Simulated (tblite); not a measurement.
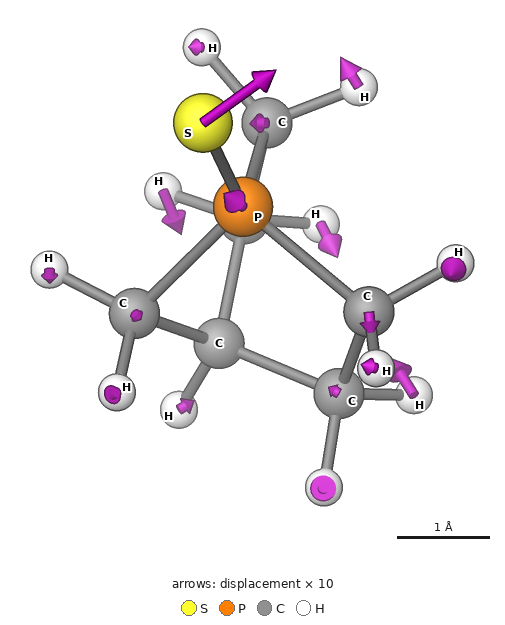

This is a relaxation of C6H11PS. The starting structure is drawn; purple arrows show the displacements, 10 times their true length. The two geometries are superimposed by the best rigid fit.

Style: ball-and-stick. Shown from a free direction.

Theory: GFN2-xTB geometry optimisation, gas phase (tblite). 

Q: Which element moves most?

A: Sulfur: up to 0.10 Å, against 0.06 Å for hydrogen.

Q: Describe the change and its energy.

A: The largest move after the best rigid fit is that of the S atom, 0.10 Å. Largest moves by element: S 0.10 Å, H 0.06 Å, P 0.04 Å, C 0.03 Å. Among the contacts that change: C–P 1.798 → 1.846 Å, C–C 1.551 → 1.537 Å, C–C 1.537 → 1.525 Å, C–H 1.080 → 1.092 Å. Among the angles between lasting bonds that change: S–P–C 120.8° → 125.6°, C–C–H 110.2° → 112.7°, C–C–H 112.7° → 110.3°. Over 33 geometry steps the energy falls by 0.094 eV.

Cost: the GFN2-xTB geometry optimisation behind this (19 atoms in its input) needed 0.2 s of wall time on one thread of Arm Neoverse V2, with a peak memory of 0.18 GiB. The host was shared with other jobs.
